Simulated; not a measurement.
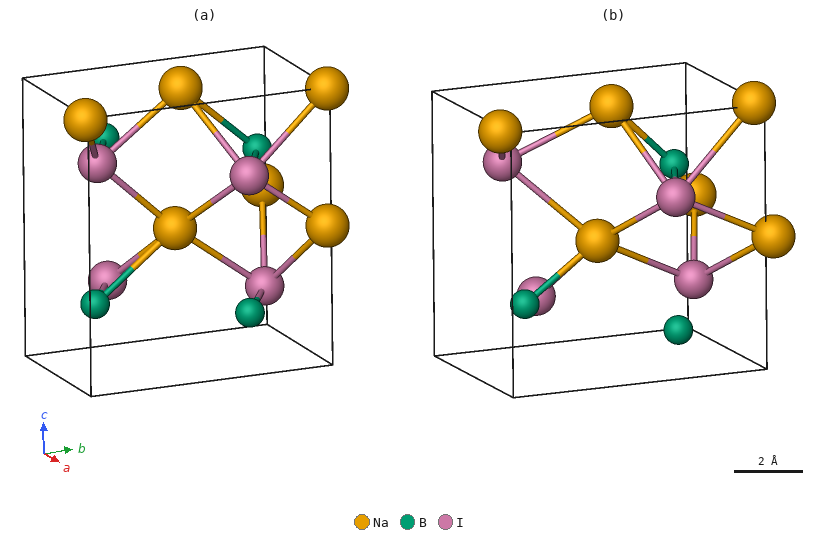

The structure of solid NaBI (a generated structure, set up in P1) (coarse preliminary run) before (left) and after (right) a relaxation, at one scale.

Style: ball-and-stick. Shown: the cell of the calculation, from a free direction.

These are results of DFT PBE, scalar-relativistic, plane waves, PAW, not measurements. Set-up: plane-wave cutoff 420 eV; k-point mesh 6 × 4 × 4; occupations gaussian; smearing width 0.2 eV; no spin polarisation; cell and atoms relaxed; force threshold 0.025 eV/Å; at most 60 steps.

> Describe what moved and what it gained.

The run was cut off at its time limit before the relaxation converged, so the last structure is only a point on the way. The energy falls by 77.8 meV per atom in 4 geometry steps. The largest force component goes from 0.31 to 0.51 eV/Å. The pressure goes from 1.02 to −0.53 GPa. The atom that moves furthest relative to the cell is an I atom (0.69 Å roughly along [3 1 −1]). Largest moves by element: I 0.69 Å, B 0.68 Å, Na 0.46 Å. The volume changes by +4.7 %, with a 4.630 → 4.999 Å (+8.0 %), b 7.748 → 7.955 Å (+2.7 %), c 8.503 → 8.103 Å (−4.7 %), β 91.4° → 90.9°, γ 88.3° → 82.0°. Near-neighbour distances that change, for instance: B–Na 3.350 → 2.662 Å, B–I 2.570 → 3.122 Å, B–I 2.843 → 3.360 Å, B–Na 3.406 → 2.910 Å. Among the angles between lasting bonds that change: I–Na–I 96.8° → 119.5°, I–Na–I 90.1° → 68.6°, I–Na–I 173.6° → 152.4°. The space group stays P1 (No. 1). Cost: 4.8 min on 1 thread of INTEL(R) XEON(R) PLATINUM 8581C CPU @ 2.30GHz (Emerald Rapids), with other jobs on the host, peak memory 1.1 GiB.
